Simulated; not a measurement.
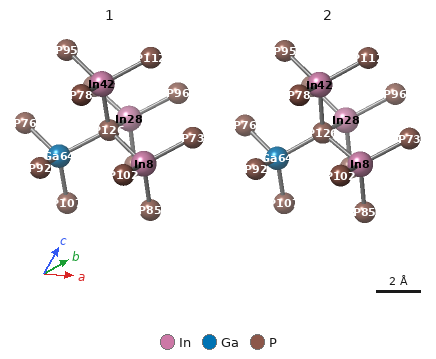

Two geometries of solid In56Ga8P64 (a generated structure, set up in P1), drawn at one scale. One is the start of a relaxation, the other its converged end. A ball-and-stick model of the atoms within 4.2 Å of the atom that moves most (axes of the cell of the calculation (origin shifted)), seen from a free direction.

All numbers below come from DFT, PBEsol, PAW, plane waves. Set-up: plane-wave cutoff 420 eV; k-point mesh 1 × 1 × 1; mesh shifted by (0.5, 0.5, 0.5); no spin polarisation; cell relaxed at fixed shape; force threshold 0.03 eV/Å; at most 80 steps.

Question: Which geometry has the lower energy?

Answer: Structure 2 is the relaxed one. After 4 geometry steps the energy has fallen by 2.830 eV per cell of the calculation. Largest force component: 1.5 eV/Å at the start, 0.021 eV/Å at the end. Pressure: 0.40 GPa at the start and 0.00 GPa at the end. The largest move relative to the cell is that of a P atom, 0.23 Å along [−1 −1 −1]. Largest moves by element: P 0.23 Å, Ga 0.13 Å, In 0.11 Å. The drawn cell changes as follows: a = b = c 16.476 → 16.473 Å (0.0 %); the volume changes by −0.1 %. Some distances before and after: Ga–P 2.589 → 2.400 Å, Ga–P 2.502 → 2.390 Å, Ga–P 2.516 → 2.411 Å, Ga–P 2.535 → 2.433 Å. Bond angles that change, for instance: P–In–P 108.1° → 114.5°, In–P–Ga 108.6° → 114.9°, In–P–In 111.1° → 106.2°. The space group stays P1 (No. 1). Cost: 8.1 s on 1 × NVIDIA GB200 with 8 threads of Arm Neoverse-V2, peak memory 2.8 GiB.
